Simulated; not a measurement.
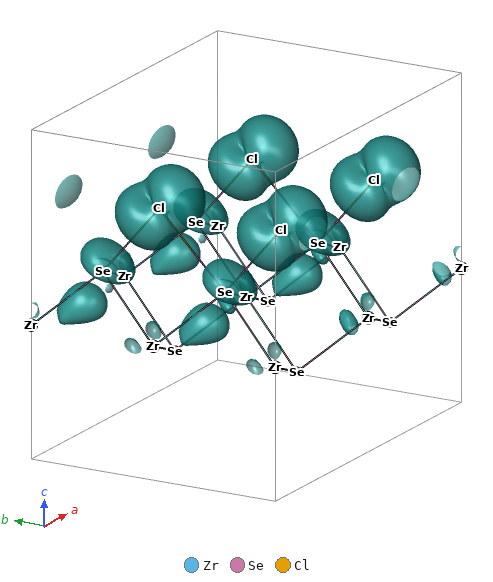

Figure 1: ZrSe2Cl (slab). Isosurfaces of the spin density at +0.015 (teal) and −0.015 e/Å³ (pink), seen at an oblique angle. Sticks mark near contacts.

A point of a scan over the structure, not its minimum; not relaxed (largest force 0.5 eV/Å); PAW files of the earlier set (soft_1); spin-polarised.

Computed with DFT PBE+D3(BJ), scalar-relativistic, plane waves, PAW.

Core electrons are frozen (PAW), and the valence fields are smoothed inside the atomic spheres.

### Describe the spin distribution.

The spin density sits on Cl: +0.4 μB in one cell of 4 atoms, with smaller moments on other sites: Se (up to +0.07 μB): with much of the spin spread outside that site. The cell of the calculation (4 atoms) carries 0.7 μB of net spin moment.

Run time: the PBE+D3(BJ) single point behind this (4 atoms in its input) took 2.2 min of wall time on one thread of Arm Neoverse V1, with a peak memory of 0.75 GiB. The host was shared, so the time is rough. The program was a development build.
